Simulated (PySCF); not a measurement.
## Electronic structure of C$_{2}$H$_{10}$FGe$_{2}$N in real space

```xyz
16

C     2.3932   -0.7355   -0.4450
Ge    0.7832    0.0455    0.3770
N     0.7504    1.8262   -0.0164
C    -0.8827   -0.6867   -0.4401
F    -0.8703   -2.0713   -0.2145
Ge   -2.5984   -0.0221    0.2772
H     3.2908   -0.4519    0.0982
H     2.4888   -0.3902   -1.4713
H     2.3287   -1.8199   -0.4505
H     0.7237   -0.2546    1.8736
H    -0.0155    2.3637    0.3656
H     1.6063    2.3327    0.1589
H    -0.8525   -0.5648   -1.5266
H    -2.8631    1.3740   -0.1912
H    -2.5817   -0.0222    1.7725
H    -3.7085   -0.9139   -0.1788
```

Geometry: GFN2-xTB.

These are results of B3LYP/def2-SVPD, SCF density, gas phase in PySCF, not measurements.

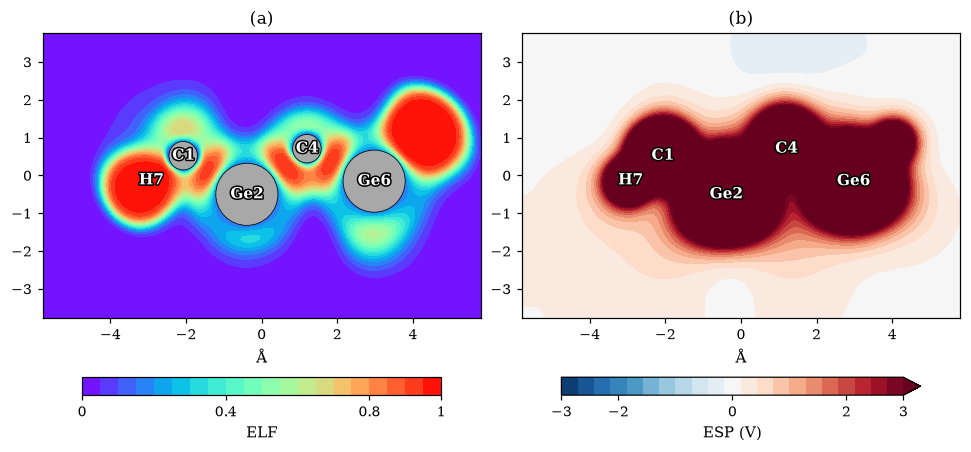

Figure 1. (a) ELF; (b) electrostatic potential on the plane of atoms Ge2, C4 and Ge6. Grey discs cover the atomic cores in the ELF map.

> Describe what can be read from this map.

The plane passes through C, Ge and H nuclei.
C–Ge (1.97 Å): the ELF peaks at about 0.95 in the valence shell of C, 0.7 Å from its nucleus, and is about 0.70 at the midpoint.
C–H (1.09 Å): the ELF climbs to about 1 towards the hydrogen, as it does in any bond to H (an ordinary covalent bond to hydrogen).
The potential has no marked negative region in this plane.

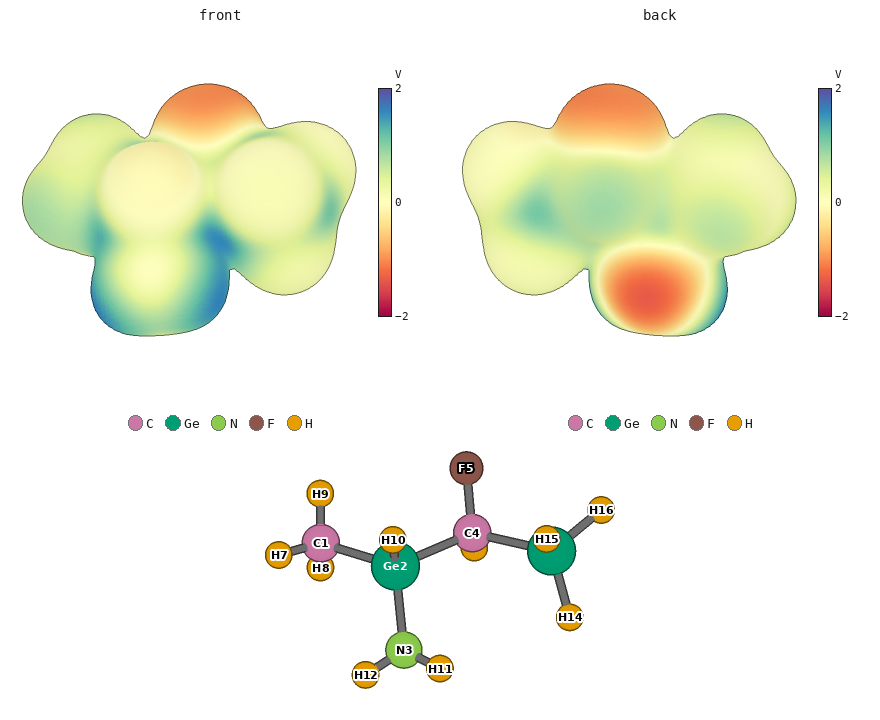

Figure 2. The molecular electrostatic potential painted on the density surface at 0.002 e/bohr³, seen from the front and from behind; the colour scale runs from red (negative) to blue (positive). The bare structure is drawn below in the same view.

> Which sites attract a positive test charge, and which a negative one?

A positive charge is drawn to the negative regions and a negative charge to the positive ones. The most negative region (about −1.3 V) lies over N3, the most positive (about +1.6 V) over Ge2, Ge6, H11 and H12. N3 is a likely acceptor of a hydrogen bond.

> What dipole moment does the calculation give?

Its dipole moment is 1.93 D.

The TDDFT B3LYP/def2-SVPD run behind this (16 atoms in its input) needed 91 s on one thread of Arm Neoverse V1, with a peak memory of 0.95 GiB. The host was shared with other jobs.
